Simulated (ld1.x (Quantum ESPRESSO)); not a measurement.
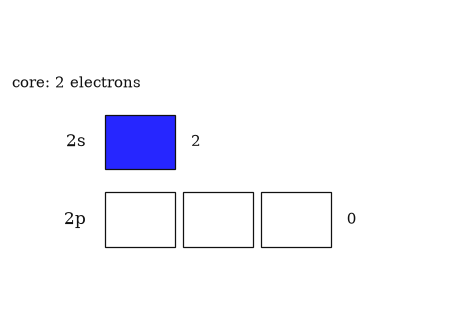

Figure 1. The valence shells of the reference configuration: a box for each of the 2l + 1 orbitals, shaded by the share of the shell that is filled, with the electron count at the right.

Pseudopotential generation, with input and output: Be

- system: beryllium (Be, Z = 4), core [He], reference valence 2s2 2p0, valence charge 2.
- method: ultrasoft potential, PBE, scalar-relativistic, made with ld1.x (Quantum ESPRESSO) 7.5

The input:
```
 &input
   title='Be', zed=4., rel=1, dft='PBE', iswitch=3,
   config='[He] 2s2 2p0 3d-2',
   nld=3, rlderiv=4.85, eminld=-2.0, emaxld=5.0, deld=0.02
 /
 &inputp
   pseudotype=3, tm=.true., lloc=-1, rcloc=1.75,
   nlcc=.false.,
   which_augfun='PSQ', rmatch_augfun_nc=.true.,
   file_pseudopw='Be.UPF', file_wfcaegen='ae.wfc', file_wfcncgen='nc.wfc', file_beta='beta', file_chi='chi', file_wfcusgen='us.wfc'
 /
6
2S  1  0   2.00   0.00  1.25  1.50  0.0
2S  1  0   0.00   0.65  1.25  1.50  0.0
2P  2  1   0.00   0.00  4.10  4.45  0.0
2P  2  1   0.00   0.50  4.10  4.45  0.0
3D  3  2  -2.00   0.20  2.95  3.65  0.0
3D  3  2  -2.00   0.90  2.95  3.65  0.0
 &test
   configts(1)='2s2 2p0'
 /
```

Input of the test run:
```
 &input
   title='Be', zed=4., rel=1, dft='PBE', iswitch=2,
   config='[He] 2s2 2p0 3d-2'
 /
 &test
   file_pseudo='Be.UPF', nconf=6,
   configts(1)='2s2 2p0',
   configts(2)='2s1 2p0',
   configts(3)='2s1.5 2p0',
   configts(4)='2s1 2p1',
   configts(5)='2s0 2p1',
   configts(6)='2s0 2p2'
 /
```

Launched with:
```bash
ld1.x < Be.in > Be.out
```

The program's output:
```
     Program LD1 v.7.5
     --------------------------- All-electron run ----------------------------

     Be
     scalar relativistic calculation

     atomic number is  4.00
     dft =PBE   lsd =0 sic =0 latt =0  beta=0.20 tr2=1.0E-14
     Exchange-correlation= PBE
                           (   1   4   3   4   0   0   0)
     mesh =1041 r(mesh) = 100.85720 a.u. xmin = -7.00 dx = 0.01250
     1 Ry =  13.60569312 eV, c = 137.03599908

     n l     nl                  e(Ry)          e(Ha)          e(eV)
     1 0     1S 1( 2.00)        -7.8065        -3.9033      -106.2130
     2 0     2S 1( 2.00)        -0.4123        -0.2062        -5.6098
     2 1     2P 1( 0.00)        -0.1484        -0.0742        -2.0185

     final scf error:  5.8E-15 reached in  21 iterations

     Etot =     -29.265949 Ry,     -14.632974 Ha,    -398.183518 eV

     Ekin =      29.133169 Ry,      14.566584 Ha,     396.376955 eV
     Encl =     -67.300390 Ry,     -33.650195 Ha,    -915.668457 eV
     Eh   =      14.340977 Ry,       7.170488 Ha,     195.118930 eV
     Exc  =      -5.439704 Ry,      -2.719852 Ha,     -74.010946 eV

     normalization and overlap integrals

     s(1S/1S) =  1.000000  <r> =   0.4208  <r2> =    0.2416  r(max) =   0.2661
     s(2S/2S) =  1.000000  <r> =   2.6034  <r2> =    8.1460  r(max) =   2.0415
     s(2P/2P) =  1.000000  <r> =   3.2186  <r2> =   13.2412  r(max) =   2.2846

     ------------------------ End of All-electron run ------------------------

     --------------------- Generating US pseudopotential ---------------------

      Generating local potential from pseudized AE potential:
      Matching radius rcloc =   1.7500

      Local pseudo, rcloc= 1.757 Estimated cut-off energy=     7.52 Ry
      Wfc-us  2S rcutus= 1.512  Estimated cut-off energy=    18.12 Ry
      Wfc-us  2S rcutus= 1.512  Estimated cut-off energy=    19.58 Ry
      Wfc-us  2P rcutus= 4.431  Estimated cut-off energy=     4.07 Ry
      Wfc-us  2P rcutus= 4.431  Estimated cut-off energy=     8.52 Ry
      Wfc-us  3D rcutus= 3.628  Estimated cut-off energy=     7.97 Ry
      Wfc-us  3D rcutus= 3.628  Estimated cut-off energy=     9.16 Ry

     Q pseudized with Bessel functions
     Expected ecutrho=     192.8399 due to l1=  0   l2=  1

     ------------------- End of pseudopotential generation -------------------

     --------------------------- All-electron run ----------------------------

     Be
     scalar relativistic calculation

     atomic number is  4.00
     dft =PBE   lsd =0 sic =0 latt =0  beta=0.20 tr2=1.0E-14
     Exchange-correlation= PBE
                           (   1   4   3   4   0   0   0)
     mesh =1041 r(mesh) = 100.85720 a.u. xmin = -7.00 dx = 0.01250
     1 Ry =  13.60569312 eV, c = 137.03599908

     n l     nl                  e(Ry)          e(Ha)          e(eV)
     1 0     1S 1( 2.00)        -7.8065        -3.9033      -106.2130
     2 0     2S 1( 2.00)        -0.4123        -0.2062        -5.6098
     2 1     2P 1( 0.00)        -0.1484        -0.0742        -2.0185

     final scf error:  5.8E-15 reached in  21 iterations

     Etot =     -29.265949 Ry,     -14.632974 Ha,    -398.183518 eV

     Ekin =      29.133169 Ry,      14.566584 Ha,     396.376955 eV
     Encl =     -67.300390 Ry,     -33.650195 Ha,    -915.668457 eV
     Eh   =      14.340977 Ry,       7.170488 Ha,     195.118930 eV
     Exc  =      -5.439704 Ry,      -2.719852 Ha,     -74.010946 eV

     normalization and overlap integrals

     s(1S/1S) =  1.000000  <r> =   0.4208  <r2> =    0.2416  r(max) =   0.2661
     s(2S/2S) =  1.000000  <r> =   2.6034  <r2> =    8.1460  r(max) =   2.0415
     s(2P/2P) =  1.000000  <r> =   3.2186  <r2> =   13.2412  r(max) =   2.2846

     ------------------------ End of All-electron run ------------------------

     Computing logarithmic derivative in   4.86699
     Computing logarithmic derivative in   4.86699
     Computing the partial wave expansion
     R is outside the sphere for l=    0 j= 0.00
     R is outside the sphere for l=    0 j= 0.00
     R is outside the sphere for l=    1 j= 0.00
     R is outside the sphere for l=    1 j= 0.00
     R is outside the sphere for l=    2 j= 0.00
     R is outside the sphere for l=    2 j= 0.00

     ---------------------- Testing the pseudopotential ----------------------

     Be
     scalar relativistic calculation

     atomic number is  4.00   valence charge is  2.00
     dft =PBE   lsd =0 sic =0 latt =0  beta=0.20 tr2=1.0E-14
     mesh =1041 r(mesh) = 100.85720 xmin = -7.00 dx = 0.01250

     n l     nl             e AE (Ry)        e PS (Ry)    De AE-PS (Ry)
     1 0     2S   1( 2.00)       -0.41231       -0.41231        0.00000
     2 1     2P   1( 0.00)       -0.14836       -0.14836        0.00000

     eps = 1.6E-16  iter =  3

     Etot =     -29.265949 Ry,     -14.632974 Ha,    -398.183518 eV
     Etotps =    -1.999336 Ry,      -0.999668 Ha,     -27.202346 eV

     Ekin =       0.638985 Ry,       0.319493 Ha,       8.693836 eV
     Encl =      -3.672856 Ry,      -1.836428 Ha,     -49.971748 eV
     Ehrt =       1.394547 Ry,       0.697274 Ha,      18.973781 eV
     Ecxc =      -0.768202 Ry,      -0.384101 Ha,     -10.451926 eV
     Epseu=       0.408190 Ry,       0.204095 Ha,       5.553712 eV

     ---------------------- End of pseudopotential test ----------------------
```

Output of the test run (extracts):
```
     ---------------------- Testing the pseudopotential ----------------------

     Be
     scalar relativistic calculation

     atomic number is  4.00   valence charge is  2.00
     dft =PBE   lsd =0 sic =0 latt =0  beta=0.20 tr2=1.0E-14
     mesh =1041 r(mesh) = 100.85720 xmin = -7.00 dx = 0.01250

     n l     nl             e AE (Ry)        e PS (Ry)    De AE-PS (Ry)
     1 0     2S   1( 2.00)       -0.41231       -0.41231        0.00000
     2 1     2P   1( 0.00)       -0.14836       -0.14836        0.00000

     eps = 1.6E-16  iter =  3

     Etot =     -29.265949 Ry,     -14.632974 Ha,    -398.183519 eV
     Etotps =    -1.999336 Ry,      -0.999668 Ha,     -27.202346 eV

     Ekin =       0.638985 Ry,       0.319493 Ha,       8.693836 eV
     Encl =      -3.672856 Ry,      -1.836428 Ha,     -49.971748 eV
     Ehrt =       1.394547 Ry,       0.697274 Ha,      18.973781 eV
     Ecxc =      -0.768202 Ry,      -0.384101 Ha,     -10.451926 eV
     Epseu=       0.408190 Ry,       0.204095 Ha,       5.553712 eV

     ---------------------- End of pseudopotential test ----------------------

     ---------------------- Testing the pseudopotential ----------------------

     Be
     scalar relativistic calculation

     atomic number is  4.00   valence charge is  2.00
     dft =PBE   lsd =0 sic =0 latt =0  beta=0.20 tr2=1.0E-14
     mesh =1041 r(mesh) = 100.85720 xmin = -7.00 dx = 0.01250

     n l     nl             e AE (Ry)        e PS (Ry)    De AE-PS (Ry)
     1 0     2S   1( 1.00)       -1.00697       -1.00499       -0.00198
     2 1     2P   1( 0.00)       -0.71855       -0.69328       -0.02527  !

     eps = 2.7E-15  iter = 12

     Etot =     -28.563987 Ry,     -14.281994 Ha,    -388.632847 eV
     Etotps =    -1.297920 Ry,      -0.648960 Ha,     -17.659095 eV
     dEtot_ae =       0.701961 Ry
     dEtot_ps =       0.701416 Ry,   Delta E=       0.000545 Ry

     Ekin =       0.413108 Ry,       0.206554 Ha,       5.620626 eV
     Encl =      -2.022930 Ry,      -1.011465 Ha,     -27.523362 eV
     Ehrt =       0.392721 Ry,       0.196360 Ha,       5.343237 eV
     Ecxc =      -0.354246 Ry,      -0.177123 Ha,      -4.819765 eV
     Epseu=       0.273427 Ry,       0.136714 Ha,       3.720169 eV

     ---------------------- End of pseudopotential test ----------------------

     ---------------------- Testing the pseudopotential ----------------------

     Be
     scalar relativistic calculation

     atomic number is  4.00   valence charge is  2.00
     dft =PBE   lsd =0 sic =0 latt =0  beta=0.20 tr2=1.0E-14
     mesh =1041 r(mesh) = 100.85720 xmin = -7.00 dx = 0.01250

     n l     nl             e AE (Ry)        e PS (Ry)    De AE-PS (Ry)
     1 0     2S   1( 1.50)       -0.69809       -0.69774       -0.00035
     2 1     2P   1( 0.00)       -0.41669       -0.41097       -0.00573  !

     eps = 2.9E-15  iter = 11

     Etot =     -28.989532 Ry,     -14.494766 Ha,    -394.422676 eV
     Etotps =    -1.722978 Ry,      -0.861489 Ha,     -23.442316 eV
     dEtot_ae =       0.276417 Ry
     dEtot_ps =       0.276357 Ry,   Delta E=       0.000060 Ry

     Ekin =       0.550841 Ry,       0.275421 Ha,       7.494579 eV
     Encl =      -2.902244 Ry,      -1.451122 Ha,     -39.487044 eV
     Ehrt =       0.836981 Ry,       0.418491 Ha,      11.387709 eV
     Ecxc =      -0.565293 Ry,      -0.282647 Ha,      -7.691206 eV
     Epseu=       0.356736 Ry,       0.178368 Ha,       4.853647 eV

     ---------------------- End of pseudopotential test ----------------------

     ---------------------- Testing the pseudopotential ----------------------

     Be
     scalar relativistic calculation

     atomic number is  4.00   valence charge is  2.00
     dft =PBE   lsd =0 sic =0 latt =0  beta=0.20 tr2=1.0E-14
     mesh =1041 r(mesh) = 100.85720 xmin = -7.00 dx = 0.01250

     n l     nl             e AE (Ry)        e PS (Ry)    De AE-PS (Ry)
     1 0     2S   1( 1.00)       -0.45311       -0.45596        0.00285
     2 1     2P   1( 1.00)       -0.18631       -0.19239        0.00608  !

     eps = 7.8E-15  iter = 16

     Etot =     -29.000445 Ry,     -14.500222 Ha,    -394.571149 eV
     Etotps =    -1.735469 Ry,      -0.867735 Ha,     -23.612263 eV
     dEtot_ae =       0.265504 Ry
     dEtot_ps =       0.263866 Ry,   Delta E=       0.001638 Ry

     Ekin =       0.665640 Ry,       0.332820 Ha,       9.056494 eV
     Encl =      -3.518479 Ry,      -1.759240 Ha,     -47.871347 eV
     Ehrt =       1.290573 Ry,       0.645286 Ha,      17.559134 eV
     Ecxc =      -0.705412 Ry,      -0.352706 Ha,      -9.597624 eV
     Epseu=       0.532210 Ry,       0.266105 Ha,       7.241081 eV

     ---------------------- End of pseudopotential test ----------------------

     ---------------------- Testing the pseudopotential ----------------------

     Be
     scalar relativistic calculation

     atomic number is  4.00   valence charge is  2.00
     dft =PBE   lsd =0 sic =0 latt =0  beta=0.20 tr2=1.0E-14
     mesh =1041 r(mesh) = 100.85720 xmin = -7.00 dx = 0.01250

     n l     nl             e AE (Ry)        e PS (Ry)    De AE-PS (Ry)
     1 0     2S   1( 0.00)       -1.01051       -1.04685        0.03634  !
     2 1     2P   1( 1.00)       -0.72432       -0.74631        0.02199  !

     eps = 4.4E-15  iter = 18

     Etot =     -28.276661 Ry,     -14.138331 Ha,    -384.723579 eV
     Etotps =    -0.990664 Ry,      -0.495332 Ha,     -13.478676 eV
     dEtot_ae =       0.989287 Ry
     dEtot_ps =       1.008671 Ry,   Delta E=      -0.019384 Ry

     Ekin =       0.457706 Ry,       0.228853 Ha,       6.227409 eV
     Encl =      -1.764065 Ry,      -0.882032 Ha,     -24.001324 eV
     Ehrt =       0.329232 Ry,       0.164616 Ha,       4.479429 eV
     Ecxc =      -0.294099 Ry,      -0.147049 Ha,      -4.001420 eV
     Epseu=       0.280561 Ry,       0.140281 Ha,       3.817230 eV

     ---------------------- End of pseudopotential test ----------------------

     ---------------------- Testing the pseudopotential ----------------------

     Be
     scalar relativistic calculation

     atomic number is  4.00   valence charge is  2.00
     dft =PBE   lsd =0 sic =0 latt =0  beta=0.20 tr2=1.0E-14
     mesh =1041 r(mesh) = 100.85720 xmin = -7.00 dx = 0.01250

     n l     nl             e AE (Ry)        e PS (Ry)    De AE-PS (Ry)
     1 0     2S   1( 0.00)       -0.48384       -0.49242        0.00858  !
     2 1     2P   1( 2.00)       -0.21601       -0.22978        0.01377  !

     eps = 4.4E-16  iter =  9

     Etot =     -28.732990 Ry,     -14.366495 Ha,    -390.932239 eV
     Etotps =    -1.472388 Ry,      -0.736194 Ha,     -20.032854 eV
     dEtot_ae =       0.532959 Ry
     dEtot_ps =       0.526948 Ry,   Delta E=       0.006011 Ry

     Ekin =       0.700247 Ry,       0.350124 Ha,       9.527351 eV
     Encl =      -3.360168 Ry,      -1.680084 Ha,     -45.717412 eV
     Ehrt =       1.203921 Ry,       0.601961 Ha,      16.380185 eV
     Ecxc =      -0.657491 Ry,      -0.328746 Ha,      -8.945628 eV
     Epseu=       0.641103 Ry,       0.320551 Ha,       8.722650 eV

     ---------------------- End of pseudopotential test ----------------------
```

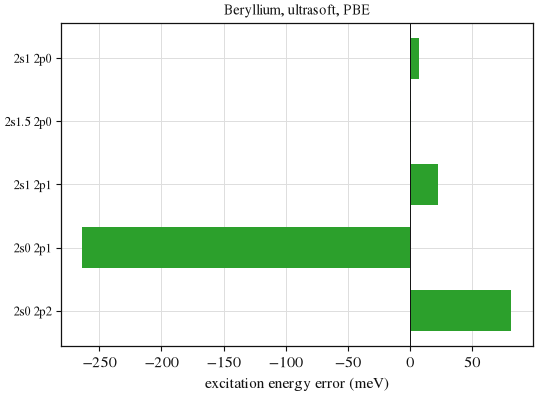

Figure 2. Errors, all-electron minus pseudo, of the energies of valence configurations relative to the unpolarised reference 2s2 2p0.

- Worst configuration: 2s0 2p1 (charge +1): the error is -264 meV on an all-electron energy of +13.46 eV relative to the reference, or 2 %.
- Errors in meV: 2s1 2p0: +7.4; 2s1.5 2p0: +0.8; 2s1 2p1: +22; 2s0 2p1: -264; 2s0 2p2: +82.
- Configurations within 10 meV and within 50 meV: 2 and 3 of 5. The potential isn't sound: its overlap operator has a negative eigenvalue, -1.7e+02. The p and d channels couldn't be tested for ghost states or cutoffs, since the overlap operator isn't positive definite there.

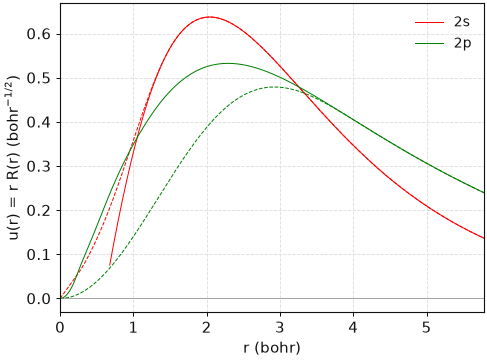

Figure 3. Partial waves u(r) = r R(r), all-electron (solid) and pseudo (dashed). The innermost oscillations of some all-electron curves aren't drawn. Reference configuration 2s2 2p0.

- Matching radii: 2s at 1.50 bohr; 2p at 4.45 bohr. The curves merge smoothly, so the plot gives these only roughly.
- Nodes of the pseudo-waves: 2s has no node; 2p has no node.

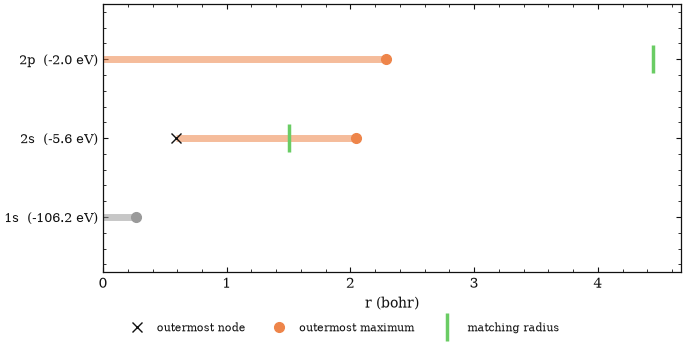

Figure 4. Outer shells of the all-electron reference atom: each bar runs from the outermost node (or the nucleus) to the outermost maximum of u(r); the tick is the radius chosen for the pseudo-wave. Shells without a tick have no pseudo-wave of their own. Levels, nodes and maxima are from ld1.x, scalar-relativistic.

- Radii against the shells: 2s: 1.50 bohr, between node and maximum; 2p: 4.45 bohr, outside the maximum.

Results in brief:

- outcome: generated, but the overlap operator is not positive, so unusable
- largest excitation error: -264 meV (all-electron minus pseudo) for 2s0 2p1, out of 5 test configurations
- lowest eigenvalue of the overlap operator S in a Bessel basis (separate test): -1.7e+02 (p channel); it is negative, so in a basis up to 400 Ry S is not positive definite
- density cutoff estimated by the generator: 193 Ry
- range over which the phases arctan(r u′/u) at the test radius agree within 0.05 rad (a looser test near the poles than one of phase shifts): s: up to about 4.7 Ry; d: up to about 3.6 Ry; p: not judged
- hardware: 1 CPU thread, shared host
- wall time: 1.2 s

Remarks:

The p and d channels couldn't be tested for ghost states or cutoffs, since the overlap operator isn't positive definite there.
